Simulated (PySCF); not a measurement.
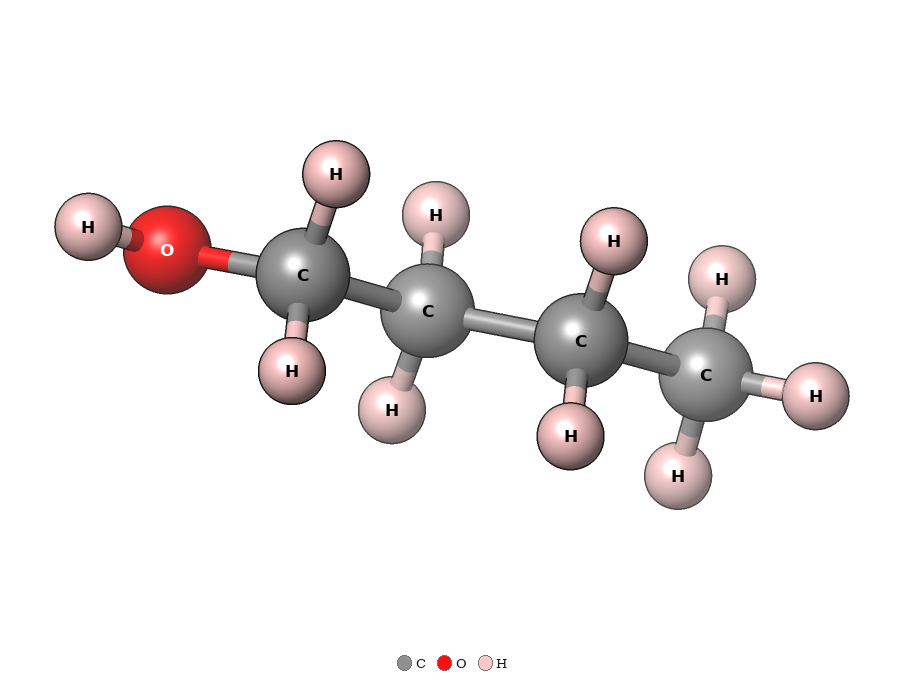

Orthographic view. Distant atoms are faded towards the background colour. Computed geometry: PBE0-D3(BJ)/def2-SVP optimisation. No frequency run is at hand to confirm it as a minimum.

### Write the InChI string.

InChI=1S/C4H10O/c1-2-3-4-5/h5H,2-4H2,1H3

Cost: the PBE0-D3(BJ)/def2-SVP geometry optimisation behind this (15 atoms in its input) took 26 s (wall time) on one thread of AMD EPYC 9R45, with a peak memory of 0.52 GiB. The host was shared, so the time is rough.
